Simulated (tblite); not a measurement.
# Saddle-point search of C$_{3}$H$_{6}$S$_{3}$

- system: C$_{3}$H$_{6}$S$_{3}$
- method: GFN2-xTB saddle search (eigenvector following) and harmonic vibrations, gas phase (tblite 0.8.0)

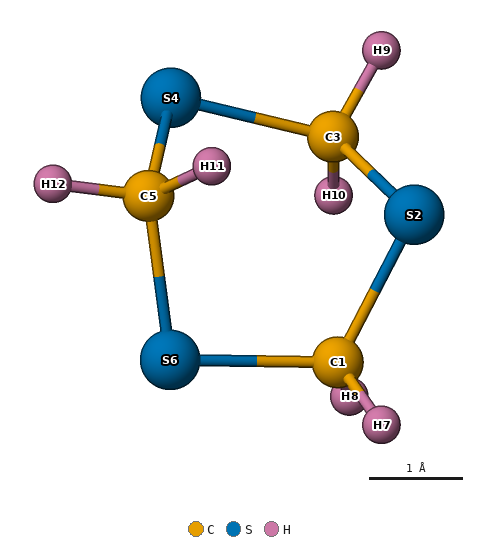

Fig. 1: The starting structure (ball-and-stick view, seen at a tilt; atoms are numbered from 1 in the order of the input).

Input file:
```
{"job": {"xc": "GFN2-xTB", "basis": "xTB", "kind": "saddle"}, "charge": 0, "multiplicity": 1}
C     -1.340296    -0.832495     0.064909
S      0.105472    -1.098468     1.106757
C      1.364887    -0.777919    -0.141405
S      1.531691     0.997021    -0.613811
C     -0.018453     1.638940     0.080563
S     -1.527424     0.887243    -0.583825
H     -2.219559    -1.059096     0.663618
H     -1.280639    -1.502832    -0.791614
H      2.320223    -1.098708     0.266361
H      1.124220    -1.346472    -1.039007
H     -0.001613     1.498576     1.160513
H     -0.058510     2.694210    -0.173059
```

The first line tells a small driver script what to run in tblite; the rest is the geometry in Å.

Machine: 1 CPU thread, shared host.

Launched with:
```bash
OMP_NUM_THREADS=1 python <driver script> task.json out
```

Output:
```
step      E/eV     max force
  0    -522.23952   0.0270
  1    -522.23883   0.0887
  2    -522.23981   0.0211
  3    -522.23929   0.0455
  4    -522.23962   0.0075
  5    -522.23942   0.0156
  6    -522.23940   0.0090
  7    -522.23940   0.0017
lowest wavenumbers (cm-1): -41.6 201.1 238.6 264.1 293.5 377.1
```

Trajectory as extended XYZ (Å, eV, eV/Å), 8 frames, from step=0 to step=7:
```
12
Properties=species:S:1:pos:R:3:forces:R:3 step=0 energy=-522.23952
C    -1.3403   -0.8325    0.0649    0.0000  -0.0060  -0.0050
S     0.1055   -1.0985    1.1068    0.0000  -0.0190  -0.0070
C     1.3649   -0.7779   -0.1414   -0.0040   0.0000  -0.0050
S     1.5317    0.9970   -0.6138    0.0070   0.0000   0.0150
C    -0.0185    1.6389    0.0806    0.0030  -0.0010   0.0030
S    -1.5274    0.8872   -0.5838    0.0050  -0.0030   0.0040
H    -2.2196   -1.0591    0.6636    0.0030   0.0040   0.0090
H    -1.2806   -1.5028   -0.7916   -0.0240   0.0010  -0.0090
H     2.3202   -1.0987    0.2664    0.0100   0.0250  -0.0020
H     1.1242   -1.3465   -1.0390    0.0000  -0.0070   0.0050
H    -0.0016    1.4986    1.1605   -0.0060   0.0120   0.0070
H    -0.0585    2.6942   -0.1731    0.0060  -0.0080  -0.0140
12
Properties=species:S:1:pos:R:3:forces:R:3 step=1 energy=-522.23883
C    -1.3483   -0.8279    0.0550   -0.0310   0.0000  -0.0240
S     0.0926   -1.1055    1.0998   -0.0010   0.0010  -0.0130
C     1.3659   -0.7886   -0.1343    0.0420  -0.0140  -0.0270
S     1.4866    0.9719   -0.6844   -0.0550  -0.0400   0.0390
C    -0.0170    1.6417    0.0831   -0.0010  -0.0110  -0.0020
S    -1.5768    0.9204   -0.5034    0.0670  -0.0430   0.0390
H    -2.2268   -1.1030    0.6364    0.0300   0.0160  -0.0270
H    -1.2675   -1.4553   -0.8338   -0.0090   0.0340   0.0390
H     2.3233   -1.0566    0.3111   -0.0520   0.0190  -0.0300
H     1.1685   -1.4045   -1.0134    0.0150   0.0430   0.0500
H     0.0493    1.5123    1.1638   -0.0040  -0.0030  -0.0430
H    -0.0498    2.6951   -0.1798    0.0000  -0.0040  -0.0010
12
Properties=species:S:1:pos:R:3:forces:R:3 step=2 energy=-522.23981
C    -1.3460   -0.8319    0.0602    0.0100  -0.0010   0.0050
S     0.1003   -1.1098    1.0984    0.0000  -0.0020   0.0010
C     1.3679   -0.7827   -0.1395   -0.0070   0.0010   0.0060
S     1.5138    0.9865   -0.6376    0.0170   0.0110  -0.0060
C    -0.0178    1.6399    0.0830    0.0010   0.0040   0.0010
S    -1.5453    0.8990   -0.5500   -0.0140   0.0100  -0.0120
H    -2.2220   -1.0734    0.6573   -0.0090  -0.0020   0.0100
H    -1.2883   -1.4837   -0.8102   -0.0010  -0.0110  -0.0090
H     2.3238   -1.0770    0.2864    0.0090  -0.0030   0.0040
H     1.1508   -1.3698   -1.0306   -0.0040  -0.0070  -0.0100
H     0.0173    1.5100    1.1635   -0.0020   0.0020   0.0110
H    -0.0545    2.6929   -0.1809    0.0000  -0.0010  -0.0010
12
Properties=species:S:1:pos:R:3:forces:R:3 step=3 energy=-522.23929
C    -1.3488   -0.8283    0.0552   -0.0190   0.0010  -0.0100
S     0.0931   -1.1081    1.0982    0.0000   0.0020  -0.0040
C     1.3668   -0.7880   -0.1348    0.0160  -0.0020  -0.0140
S     1.4876    0.9723   -0.6810   -0.0290  -0.0210   0.0210
C    -0.0169    1.6412    0.0832   -0.0010  -0.0080  -0.0010
S    -1.5735    0.9181   -0.5056    0.0350  -0.0220   0.0190
H    -2.2266   -1.0996    0.6386    0.0170   0.0090  -0.0150
H    -1.2722   -1.4569   -0.8321   -0.0030   0.0170   0.0190
H     2.3230   -1.0561    0.3101   -0.0200   0.0080  -0.0130
H     1.1704   -1.4012   -1.0145    0.0060   0.0190   0.0210
H     0.0474    1.5125    1.1635   -0.0020  -0.0020  -0.0210
H    -0.0504    2.6942   -0.1807    0.0000   0.0000  -0.0010
12
Properties=species:S:1:pos:R:3:forces:R:3 step=4 energy=-522.23962
C    -1.3473   -0.8305    0.0581    0.0040   0.0000   0.0020
S     0.0974   -1.1098    1.0979    0.0000   0.0000   0.0010
C     1.3676   -0.7849   -0.1377   -0.0020   0.0000   0.0020
S     1.5032    0.9807   -0.6547    0.0060   0.0040  -0.0020
C    -0.0174    1.6404    0.0832    0.0000   0.0010   0.0000
S    -1.5564    0.9065   -0.5321   -0.0040   0.0030  -0.0050
H    -2.2238   -1.0836    0.6501   -0.0030   0.0000   0.0040
H    -1.2828   -1.4730   -0.8191    0.0000  -0.0040  -0.0030
H     2.3236   -1.0681    0.2960    0.0030  -0.0020   0.0010
H     1.1594   -1.3824   -1.0243   -0.0020  -0.0010  -0.0040
H     0.0293    1.5113    1.1636   -0.0010   0.0000   0.0040
H    -0.0528    2.6933   -0.1811    0.0000   0.0000   0.0000
12
Properties=species:S:1:pos:R:3:forces:R:3 step=5 energy=-522.23942
C    -1.3486   -0.8282    0.0554   -0.0070  -0.0010  -0.0040
S     0.0933   -1.1084    1.0985    0.0000   0.0000  -0.0020
C     1.3666   -0.7876   -0.1349    0.0050   0.0000  -0.0050
S     1.4877    0.9722   -0.6793   -0.0100  -0.0070   0.0080
C    -0.0169    1.6408    0.0832    0.0000  -0.0030   0.0000
S    -1.5717    0.9168   -0.5067    0.0120  -0.0080   0.0060
H    -2.2264   -1.0982    0.6386    0.0070   0.0040  -0.0060
H    -1.2725   -1.4573   -0.8311   -0.0020   0.0060   0.0080
H     2.3228   -1.0561    0.3087   -0.0060   0.0020  -0.0040
H     1.1696   -1.3996   -1.0146    0.0020   0.0060   0.0060
H     0.0465    1.5119    1.1631   -0.0010  -0.0010  -0.0080
H    -0.0505    2.6939   -0.1808    0.0000   0.0000   0.0000
12
Properties=species:S:1:pos:R:3:forces:R:3 step=6 energy=-522.23940
C    -1.3499   -0.8256    0.0527   -0.0040   0.0000  -0.0020
S     0.0893   -1.1086    1.0987    0.0000   0.0000  -0.0010
C     1.3658   -0.7902   -0.1320    0.0040   0.0000  -0.0030
S     1.4705    0.9624   -0.7033   -0.0060  -0.0050   0.0040
C    -0.0164    1.6408    0.0831    0.0000  -0.0010   0.0000
S    -1.5855    0.9260   -0.4806    0.0070  -0.0040   0.0040
H    -2.2286   -1.1114    0.6265    0.0040   0.0020  -0.0030
H    -1.2634   -1.4405   -0.8426   -0.0010   0.0040   0.0040
H     2.3219   -1.0427    0.3210   -0.0040   0.0020  -0.0030
H     1.1809   -1.4162   -1.0044    0.0010   0.0040   0.0050
H     0.0637    1.5121    1.1619    0.0000   0.0000  -0.0050
H    -0.0483    2.6939   -0.1809    0.0000   0.0000   0.0000
12
Properties=species:S:1:pos:R:3:forces:R:3 step=7 energy=-522.23940
C    -1.3496   -0.8262    0.0533    0.0010   0.0000   0.0000
S     0.0902   -1.1089    1.0986    0.0000   0.0000   0.0000
C     1.3660   -0.7896   -0.1327   -0.0010   0.0000   0.0010
S     1.4741    0.9644   -0.6976    0.0010   0.0010  -0.0010
C    -0.0165    1.6407    0.0831    0.0000   0.0000   0.0000
S    -1.5819    0.9236   -0.4864   -0.0010   0.0010  -0.0010
H    -2.2280   -1.1080    0.6292   -0.0010   0.0000   0.0010
H    -1.2658   -1.4441   -0.8399    0.0000  -0.0010  -0.0010
H     2.3221   -1.0455    0.3181    0.0010   0.0000   0.0000
H     1.1786   -1.4122   -1.0067    0.0000  -0.0010  -0.0010
H     0.0597    1.5119    1.1620    0.0000   0.0000   0.0010
H    -0.0488    2.6938   -0.1810    0.0000   0.0000   0.0000
```

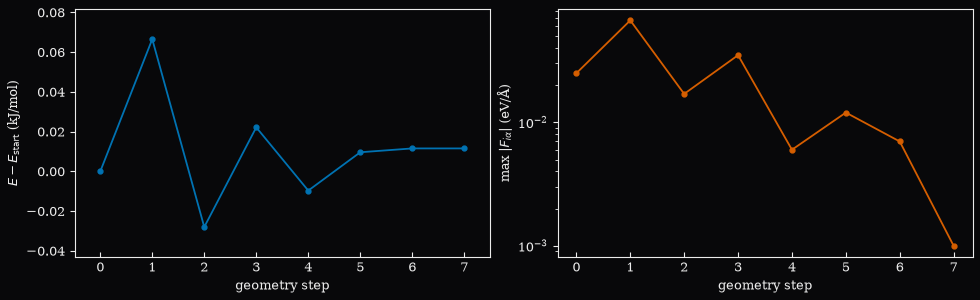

Fig. 2: Progress of the saddle-point search, step by step (steps are counted from 0).

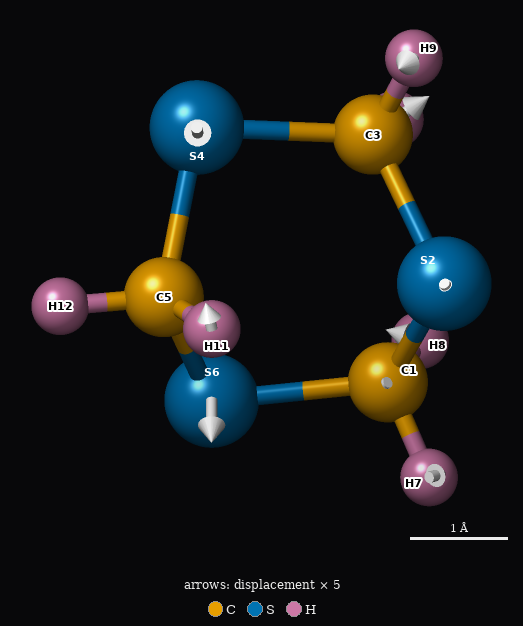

Fig. 3: The starting structure with the displacements as white arrows, magnified 5 times (ball-and-stick view, seen at a tilt). The two geometries are laid on each other by the best rigid fit. S6 moves most after the best rigid fit: 0.12 Å. Largest moves by element: S 0.12 Å, H 0.09 Å, C 0.02 Å. After 7 geometry steps the energy has risen by 0.01 kJ/mol. Largest force component: 0.025 eV/Å at the start, 0.001 eV/Å at the end. (Atoms are counted from 1 in the order of the input.)

Summary:

| quantity | value |
| --- | --- |
| outcome | converged |
| total energy | −522.2394 eV |
| point group | Cs |
| wall time | 2.3 s |
| peak memory | 0.2 GiB |

Hardware used: one thread of Intel Xeon Platinum 8488C. The machine was shared with other jobs.
